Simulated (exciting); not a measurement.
**SbP: 7 runs along one coordinate**

System: SbP (2 atoms in the cell).
Method: Kohn-Sham DFT of a periodic cell, PBE, all-electron LAPW+lo, shipped species files, no spin polarisation (exciting sodium).

The 7 runs differ only in the geometry, by an even scaling of the cell at fixed fractional positions. The structure was built on a prototype by a generator; it need not be a known phase.

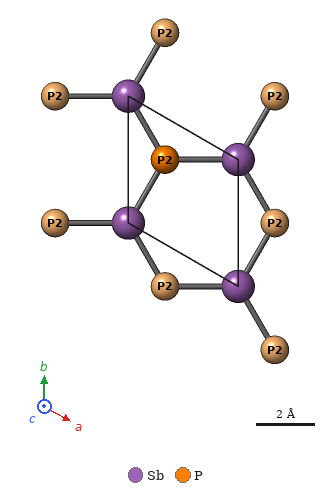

Figure 1. The structure of run 4 (ball-and-stick view of the cell of the calculation, along the c axis; neighbours outside the cell are drawn fainter; atoms are numbered from 1 in the order of the input). An atom can appear more than once, as a periodic image.

## Input of run 4
```
<input>
  <title>SbP</title>
  <structure speciespath="./" tshift="false">
    <crystal scale="1">
      <basevect>8.362394579405 0.000000000000 0.000000000000</basevect>
      <basevect>-4.181197289703 7.242046144543 0.000000000000</basevect>
      <basevect>0.000000000000 0.000000000000 5.982663226554</basevect>
    </crystal>
    <species speciesfile="Sb.xml" rmt="2.3">
      <atom coord="0.000000000000 0.000000000000 0.401363100000"/>
    </species>
    <species speciesfile="P.xml" rmt="2">
      <atom coord="0.333333330000 0.666666670000 0.412087960000"/>
    </species>
  </structure>
  <groundstate do="fromscratch" ngridk="7 7 8" rgkmax="7.8" gmaxvr="14" lmaxapw="10" lmaxmat="10" lmaxvr="8" xctype="GGA_PBE" stype="Fermi Dirac" swidth="0.00183747" nempty="10" ValenceRelativity="iora*" epsengy="1e-05" epspot="1e-05" maxscl="60" tforce="true" outputlevel="normal"/>
</input>
```

Command:
```bash
OMP_NUM_THREADS=1 exciting_smp
```

Run 6 has the same physical settings and fractional positions; its lattice vectors (Å) are:
```
   4.483421    0.000000    0.000000
  -2.241711    3.882757    0.000000
   0.000000    0.000000    3.207550
```

## Results, with one run withheld

```csv
run,volume per atom (Å³),"free energy per atom, from the lowest run given (meV)"
1,25.234,118.65
2,25.771,87.01
3,26.308,60.63
4,26.845,39.23
5,27.382,22.16
6,27.919,?
7,28.455,0.00
```

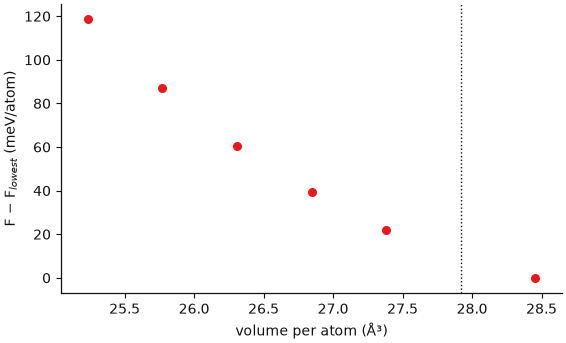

Figure 2. Free energy per atom of the runs given; the dotted line marks run 6.

What should run 6 give?

A cubic polynomial in V^(−2/3) (the Birch–Murnaghan form), fitted to the 6 runs given, misses them by at most 0.03 meV per atom. With x = V^(−2/3) − 0.11213 Å⁻², it reads F = 47.124 + 13909 x + 8.5794e+05 x² − 8.3494e+05 x³ (meV per atom). At run 6 it gives 9.22 meV per atom, and the run itself gives 9.14. The fit has no minimum inside this range.

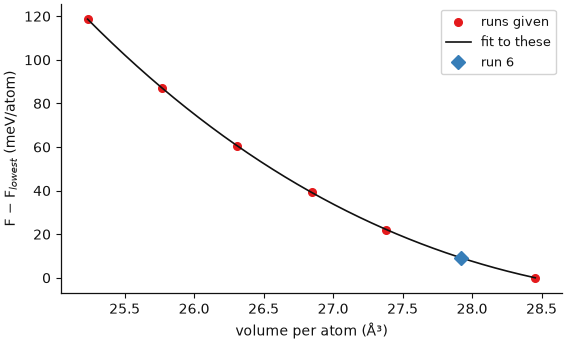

Figure 3. The fit and the withheld run.

## Some lines of the output (run 6)
```
[...]
 Total energy                               :     -6825.70198450
 Fermi energy                               :         0.19262712
 DOS at Fermi energy (states/Ha/cell)       :        51.81742265
 Absolute change in total energy   (target) :  0.236549E-04  ( 0.100000E-04)
 Total energy                               :     -6825.70198947
 Fermi energy                               :         0.19262702
 DOS at Fermi energy (states/Ha/cell)       :        51.81781831
 Absolute change in total energy   (target) :  0.497165E-05  ( 0.100000E-04)
 Total energy                               :     -6825.70198237
 Fermi energy                               :         0.19262703
 DOS at Fermi energy (states/Ha/cell)       :        51.81780745
 Absolute change in total energy   (target) :  0.709868E-05  ( 0.100000E-04)
 Total energy                               :     -6825.70198243
 DOS at Fermi energy (states/Ha/cell)       :        51.81779664
```

Wall times with 2 atoms in the input: PBE equation of state (6 runs), 3.5 to 4.4 min each; PBE single point, 4.6 min. They ran on one thread of Arm Neoverse V1. Each time covers all that its run computed. The hosts were shared with other jobs.
